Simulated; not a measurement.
# A two-dimensional sheet of Ta₂N of the M2X type: a line through an energy map, part 2 of 2

How does the energy of a two-dimensional sheet of Ta₂N of the M2X type (3 atoms in the cell) vary with lattice constant a of the sheet (both vectors scaled alike), at thickness: height of Ta1 above Ta2, all heights scaled alike = 2.275 Å?

DFT PBE+D3(BJ), scalar-relativistic, plane waves, PAW. Earlier steps stand in the parts before.

### 6 Grid point (3.153 Å, 2.275 Å)

File input.yaml:

```yaml
crystal:
  lattice:
    - [3.153, 0.0, 0.0]
    - [-1.5765, 2.7305780981, 0.0]
    - [0.0, 0.0, 30.0]
  atoms:
    - { symbol: Ta, position: [0.3333333333, 0.6666666667, 0.5379166667] }
    - { symbol: Ta, position: [0.6666666667, 0.3333333333, 0.4620833333] }
    - { symbol: "N", position: [0.0, 0.0, 0.5] }
  periodic: [true, true, false]
basis:
  ecutwfc: 420
kpoints:
  mp_grid: { grid: [15, 15, 1] }
hamiltonian:
  xc: pbe
  pseudopotentials: { kind: paw, paw: { folder: soft_1 } }
  dispersion: d3bj
scf:
  occupations: { method: gaussian, width: 0.1 }
output:
  forces: true
  stress: true
  eigenvalues: true
```

Started as:

```console
$ dft run input.yaml --threads 1 --pin off --max-ram 3072MiB --backend cpu --events-out ev --progress --plain --runs-dir out
```

Output:

```text
Warning: RAYON_NUM_THREADS=1 ignored (pool sized by the plan → 1); use --threads N
Engine: dft, aarch64-unknown-linux-gnu
Pseudopotentials: kind: paw
Pseudopotential: Ta, paw, valence charge 13, recommended cutoff 420 eV (normal), <dir>
Pseudopotential: N, paw, valence charge 5, recommended cutoff 420 eV (normal), <dir>
Functional definition: PBE
  parameter kappa = 0.804
  parameter beta = 0.06672455060314922
  exchange = pbe_x(kappa = kappa, mu = beta*pi^2/3)
  correlation = pbe_c(beta = beta)
Crystal: 3 atoms, lattice volume = 258.285 Å³
Basis set: ecut = 420 eV, 4973 PW (Γ), exchange–correlation on 48×48×432 points (8 copies of the dense FFT grid, shifted against one another)
Bands: 20, of which v1, the nominal top of the filled ones, is band 16 counted from 1 (15 counted from 0)
Symmetry: 12 space group operations
Space group: P-3m1 (ITA 164), of the structure as read, at distance tolerance 6.4e-5 Å
k-points: 27 of 225
Non-local potential: Ta, projectors of the file, l = 0: 3, l = 1: 2, l = 2: 2, l = 3: 1
Non-local potential: N, projectors of the file, l = 0: 2, l = 1: 2, l = 2: 1
PAW form: soft (Blöchl's): semilocal exchange-correlation on the pseudo side does not see the compensation charge
PAW one-centre angular grid: Ta, 590 points (default); XC on 64 Gauss nodes
PAW one-centre angular grid: N, 110 points (default); XC on 64 Gauss nodes
Initial density: superposition of atomic densities (neutral atoms: chi_scale 0, normalization atom)
Initial wavefunctions: pseudopotential atomic-orbital guess
Functional: x = pbe(κ = 0.804, μ = 0.2195149727645171), c = pbe(β = 0.06672455060314922)
SCF iter   1: F=—  HF=-20253.148735 eV  |F-HF|=—  |Δ(HF+E_count)|=         —  Δρ=4.89e-2  dr2=1.27e1  ethr=3.10e-3  ⟨swp⟩=11.1  Hψ=3994  notcnv=0
preconditioner: auto → LDOS  [metal: Δε(μ)=0.067 eV  Ē_g=6.983 eV  σ=0.100 eV  W_gap=0.36  n_scr=18 (ndim 8)  ℏωp=8.3 eV  f_vac=0.753  D(μ)=1.66/eV (n_scr^D=10)  β→1.0]
SCF iter   2: F=—  HF=-20250.786132 eV  |F-HF|=—  |Δ(HF+E_count)|=    2.36e0  Δρ=1.82e-2  dr2=1.39e0  ethr=3.10e-3  ⟨swp⟩=5.1  Hψ=1830  notcnv=0  defer=8
SCF iter   3: F=—  HF=-20250.601216 eV  |F-HF|=—  |Δ(HF+E_count)|=   1.85e-1  Δρ=3.78e-3  dr2=7.05e-2  ethr=3.10e-3  ⟨swp⟩=3.6  Hψ=1368  notcnv=0  defer=7
SCF iter   4: F=—  HF=-20250.586615 eV  |F-HF|=—  |Δ(HF+E_count)|=   1.46e-2  Δρ=1.38e-3  dr2=5.80e-3  ethr=2.27e-4  ⟨swp⟩=3.5  Hψ=1441  notcnv=0  defer=10
SCF iter   5: F=—  HF=-20250.586800 eV  |F-HF|=—  |Δ(HF+E_count)|=   1.85e-4  Δρ=2.66e-4  dr2=1.99e-4  ethr=1.87e-5  ⟨swp⟩=3.4  Hψ=1025  notcnv=0  defer=10
SCF iter   6: F=—  HF=-20250.586936 eV  |F-HF|=—  |Δ(HF+E_count)|=   1.35e-4  Δρ=9.00e-5  dr2=2.30e-5  ethr=6.40e-7  ⟨swp⟩=3.9  Hψ=1254  notcnv=0  defer=10
SCF iter   7: F=—  HF=-20250.586952 eV  |F-HF|=—  |Δ(HF+E_count)|=   1.58e-5  Δρ=2.05e-5  dr2=1.25e-6  ethr=7.43e-8  ⟨swp⟩=4.0  Hψ=1211  notcnv=0  defer=10
SCF iter   8: F=-20250.586952 eV  HF=-20250.586952 eV  |F-HF|=1.07e-7  |Δ(HF+E_count)|=   4.50e-7  Δρ=3.89e-6  dr2=5.92e-8  ethr=3.23e-10  ⟨swp⟩=17.7  Hψ=4642  notcnv=0
SCF 1 converged in 8 iterations: F = -20250.586952 eV  dr2 = 5.92e-8
SCF converged after 8 iterations
Free energy (F): -20250.586952 eV
Harris-Foulkes:  -20250.586952 eV  (|F-HF|=1.07e-7)
Internal energy: -20250.578229 eV  (E = F + TS)
E sigma→0 (E₀):  -20250.582591 eV
Entropy (-TS):   -0.008723 eV (-2.908 meV/atom)
Fermi energy:    -4.807716 eV
--- Per-component energies (eV) ---
  E_band       = -930.511337
  E_kinetic    = 910.953224
  E_local      = -63702.737513  (includes V_loc(G=0)·N_el)
  E_nonlocal   = 12.855501
  E_hartree    = 31306.678480
  E_xc         = -699.054678
  E_vxc        = -538.849271  (∫ρ·V_xc dr)
  E_paw        = -16737.108617  (= ΣΔE_a)
  E_vpaw       = -226.050713  (= ΣTr[D̂ρ^β])
  E_aug_tail   = 0.001004  (compensation charges beyond the density's cutoff)
  E_ewald      = 28658.652154
  E_disp       = -0.817784  (pairwise vdW)
  E_smearing   = -0.008723  (= −TS)
  E_closure    = 0.000000  (closes the sum)
  Σ components = -20250.586952   (vs F -20250.586952, Δ=0.00e0)
--- Forces (eV/Å), atoms counted from 1 ---
  atom   1  Ta     0.00000000    -0.00000000    -0.01605757
  atom   2  Ta    -0.00000000     0.00000000     0.01605757
  atom   3  N      0.00000000     0.00000000     0.00000000
  max |Σ_I F_I| component: 9.25e-18 eV/Å
--- 2D stress c σ (N/m, compression-positive) ---
       -5.993129       0.000000       0.000000
        0.000000      -5.993129       0.000000
        0.000000       0.000000       0.000000
  P = ½ c Tr σ = -5.9931 N/m
--- Band table (eV; the first three rows and the last of 27) ---
  k-point 0: bands = ["-73.4223", "-73.3563", "-40.4356", "-39.7342", "-39.6667", "-39.6667", "-39.5638", "-39.5638", "-22.0935", "-13.2483", "-11.4482", "-11.4482", "-7.3526", "-5.7406", "-5.5350", "-5.5350", "-5.2669", "-3.3826", "-3.3826", "-3.3356"]
  k-point 1: bands = ["-73.4203", "-73.3556", "-40.4292", "-39.7570", "-39.6761", "-39.6710", "-39.5826", "-39.5649", "-22.0587", "-13.1407", "-11.5836", "-11.4309", "-7.1679", "-6.0030", "-5.5838", "-5.4484", "-5.2286", "-3.8675", "-3.4296", "-2.7157"]
  k-point 2: bands = ["-73.4148", "-73.3539", "-40.4113", "-39.8240", "-39.7011", "-39.6826", "-39.6325", "-39.5696", "-21.9644", "-12.8469", "-11.8883", "-11.3875", "-6.7656", "-6.4730", "-5.8855", "-5.2022", "-5.1121", "-3.9189", "-3.4274", "-2.8007"]
  k-point 26: bands = ["-73.3558", "-73.3558", "-40.1887", "-40.1887", "-40.1791", "-39.8472", "-39.7422", "-39.7422", "-21.4045", "-12.1845", "-12.1845", "-10.8918", "-6.2728", "-6.2728", "-6.2181", "-4.2673", "-3.4496", "-3.4496", "-1.5701", "-1.5701"]
```

It took 7.9 s on 1 thread of Arm Neoverse V2, shared host; peak memory 0.48 GiB.

Read from this run: work function 4.81 eV.

### 7 The run at (3.194 Å, 2.275 Å)

Edit input.yaml of step 6 so:

```diff
@@ -2,4 +2,4 @@
   lattice:
-    - [3.153, 0.0, 0.0]
-    - [-1.5765, 2.7305780981, 0.0]
+    - [3.194, 0.0, 0.0]
+    - [-1.597, 2.7660851397, 0.0]
     - [0.0, 0.0, 30.0]
```

Started as:

```console
$ dft run input.yaml --threads 1 --pin off --max-ram 3072MiB --backend cpu --events-out ev --progress --plain --runs-dir out
```

Output:

```text
Warning: RAYON_NUM_THREADS=1 ignored (pool sized by the plan → 1); use --threads N
[... 9 set-up lines as earlier in the session ...]
Crystal: 3 atoms, lattice volume = 265.046 Å³
Basis set: ecut = 420 eV, 5261 PW (Γ), exchange–correlation on 48×48×432 points (8 copies of the dense FFT grid, shifted against one another)
Bands: 20, of which v1, the nominal top of the filled ones, is band 16 counted from 1 (15 counted from 0)
[... 2 set-up lines as earlier in the session ...]
k-points: 27 of 225
[... 8 set-up lines as earlier in the session ...]
SCF iter   1: F=—  HF=-20253.008614 eV  |F-HF|=—  |Δ(HF+E_count)|=         —  Δρ=4.81e-2  dr2=1.26e1  ethr=3.10e-3  ⟨swp⟩=11.0  Hψ=3955  notcnv=0
preconditioner: auto → LDOS  [metal: Δε(μ)=0.067 eV  Ē_g=6.818 eV  σ=0.100 eV  W_gap=0.36  n_scr=18 (ndim 8)  ℏωp=8.2 eV  f_vac=0.753  D(μ)=1.79/eV (n_scr^D=10)  β→1.0]
SCF iter   2: F=—  HF=-20250.619085 eV  |F-HF|=—  |Δ(HF+E_count)|=    2.39e0  Δρ=1.71e-2  dr2=1.10e0  ethr=3.10e-3  ⟨swp⟩=4.6  Hψ=1733  notcnv=0  defer=8
SCF iter   3: F=—  HF=-20250.490335 eV  |F-HF|=—  |Δ(HF+E_count)|=   1.29e-1  Δρ=3.54e-3  dr2=6.42e-2  ethr=3.10e-3  ⟨swp⟩=3.6  Hψ=1361  notcnv=0  defer=8
SCF iter   4: F=—  HF=-20250.476876 eV  |F-HF|=—  |Δ(HF+E_count)|=   1.35e-2  Δρ=1.35e-3  dr2=6.02e-3  ethr=2.07e-4  ⟨swp⟩=3.4  Hψ=1483  notcnv=0  defer=10
SCF iter   5: F=—  HF=-20250.476764 eV  |F-HF|=—  |Δ(HF+E_count)|=   1.12e-4  Δρ=2.69e-4  dr2=2.09e-4  ethr=1.94e-5  ⟨swp⟩=3.3  Hψ=1041  notcnv=0  defer=10
SCF iter   6: F=—  HF=-20250.476895 eV  |F-HF|=—  |Δ(HF+E_count)|=   1.31e-4  Δρ=8.94e-5  dr2=2.26e-5  ethr=6.73e-7  ⟨swp⟩=3.5  Hψ=1207  notcnv=0  defer=10
SCF iter   7: F=—  HF=-20250.476911 eV  |F-HF|=—  |Δ(HF+E_count)|=   1.65e-5  Δρ=1.89e-5  dr2=1.16e-6  ethr=7.31e-8  ⟨swp⟩=4.1  Hψ=1221  notcnv=0  defer=10
SCF iter   8: F=-20250.476912 eV  HF=-20250.476912 eV  |F-HF|=6.15e-8  |Δ(HF+E_count)|=   6.28e-7  Δρ=3.81e-6  dr2=6.71e-8  ethr=3.23e-10  ⟨swp⟩=17.3  Hψ=4533  notcnv=0
SCF 1 converged in 8 iterations: F = -20250.476912 eV  dr2 = 6.71e-8
SCF converged after 8 iterations
Free energy (F): -20250.476912 eV
Harris-Foulkes:  -20250.476912 eV  (|F-HF|=6.15e-8)
Internal energy: -20250.468582 eV  (E = F + TS)
E sigma→0 (E₀):  -20250.472747 eV
Entropy (-TS):   -0.008331 eV (-2.777 meV/atom)
Fermi energy:    -4.793030 eV
--- Per-component energies (eV) ---
  E_band       = -929.093881
  E_kinetic    = 908.121625
  E_local      = -62139.545319  (includes V_loc(G=0)·N_el)
  E_nonlocal   = 12.649737
  E_hartree    = 30526.508521
  E_xc         = -698.051543
  E_vxc        = -537.531193  (∫ρ·V_xc dr)
  E_paw        = -16736.838774  (= ΣΔE_a)
  E_vpaw       = -225.765162  (= ΣTr[D̂ρ^β])
  E_aug_tail   = 0.000980  (compensation charges beyond the density's cutoff)
  E_ewald      = 27877.481541
  E_disp       = -0.795351  (pairwise vdW)
  E_smearing   = -0.008331  (= −TS)
  E_closure    = -0.000000  (closes the sum)
  Σ components = -20250.476912   (vs F -20250.476912, Δ=0.00e0)
--- Forces (eV/Å), atoms counted from 1 ---
  atom   1  Ta    -0.00000000     0.00000000    -0.45750127
  atom   2  Ta    -0.00000000    -0.00000000     0.45750127
  atom   3  N      0.00000000    -0.00000000     0.00000000
  max |Σ_I F_I| component: 5.55e-17 eV/Å
--- 2D stress c σ (N/m, compression-positive) ---
       -9.560359       0.000000       0.000000
        0.000000      -9.560359       0.000000
        0.000000       0.000000       0.000000
  P = ½ c Tr σ = -9.5604 N/m
--- Band table (eV; the first three rows and the last of 27) ---
  k-point 0: bands = ["-73.4620", "-73.4011", "-40.4181", "-39.7711", "-39.7191", "-39.7191", "-39.6178", "-39.6178", "-21.9091", "-13.0104", "-11.2928", "-11.2928", "-7.3152", "-5.6858", "-5.5252", "-5.5252", "-5.1361", "-3.4088", "-3.4088", "-3.3326"]
  k-point 1: bands = ["-73.4603", "-73.4006", "-40.4124", "-39.7956", "-39.7274", "-39.7184", "-39.6340", "-39.6187", "-21.8761", "-12.9076", "-11.4254", "-11.2761", "-7.1281", "-5.9620", "-5.5315", "-5.4445", "-5.1088", "-3.8823", "-3.4487", "-2.7301"]
  k-point 2: bands = ["-73.4556", "-73.3994", "-40.3964", "-39.8594", "-39.7496", "-39.7240", "-39.6769", "-39.6224", "-21.7863", "-12.6261", "-11.7235", "-11.2342", "-6.7106", "-6.4151", "-5.8074", "-5.2143", "-5.0283", "-3.9305", "-3.4411", "-2.8128"]
  k-point 26: bands = ["-73.4038", "-73.4038", "-40.1932", "-40.1932", "-40.1700", "-39.8598", "-39.7727", "-39.7727", "-21.2374", "-12.0052", "-12.0052", "-10.7120", "-6.2336", "-6.2336", "-6.1640", "-4.2019", "-3.4992", "-3.4992", "-1.6483", "-1.6483"]
```

Run time: 7.7 s. Hardware: 1 thread of Arm Neoverse V2, shared host; peak memory 0.48 GiB.

Read from this run: work function 4.79 eV.

### 8 The line in numbers

This closing draws on all 2 parts.

| lattice constant a of the sheet (both vectors scaled alike) (Å) | step | energy (meV/atom) | slope (meV/atom per Å) | work function of the top face (eV) |
| --- | --- | --- | --- | --- |
| 2.948 | 3 | 159 | −2333 | 4.914 |
| 2.989 | 4 | 79 | −1591 | 4.893 |
| 3.030 | – | 27 | −922 | 4.869 |
| 3.071 | – | 2.1 | −323 | 4.846 |
| 3.112 | 5 | 0 | 209 | 4.825 |
| 3.153 | 6 | 18 | 681 | 4.808 |
| 3.194 | 7 | 55 | 1100 | 4.793 |

Energies count from the lowest point of the line. Rows without a step come from runs not printed here or follow by symmetry. Slopes come from the forces (and the stress, where the cell changes), not from differences of energies.

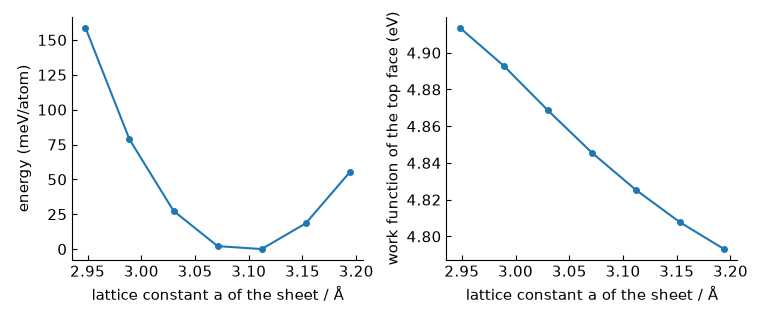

Energy and work function of the top face along the line.

**Reading.** Along the line the energy is lowest at 3.112 Å. Energies and slopes round the minimum, fitted together, put the minimum at 3.0952 Å, with a curvature of about 13000 meV/atom per Å². The highest point computed, at 2.948 Å, lies 159 meV/atom above the lowest. This is one cut through a surface in two coordinates; the map's lowest point lies off it. The runs treat Ta without spin-orbit coupling. The final runs have no spin polarisation, so no magnetic state was tried and one may lie lower.
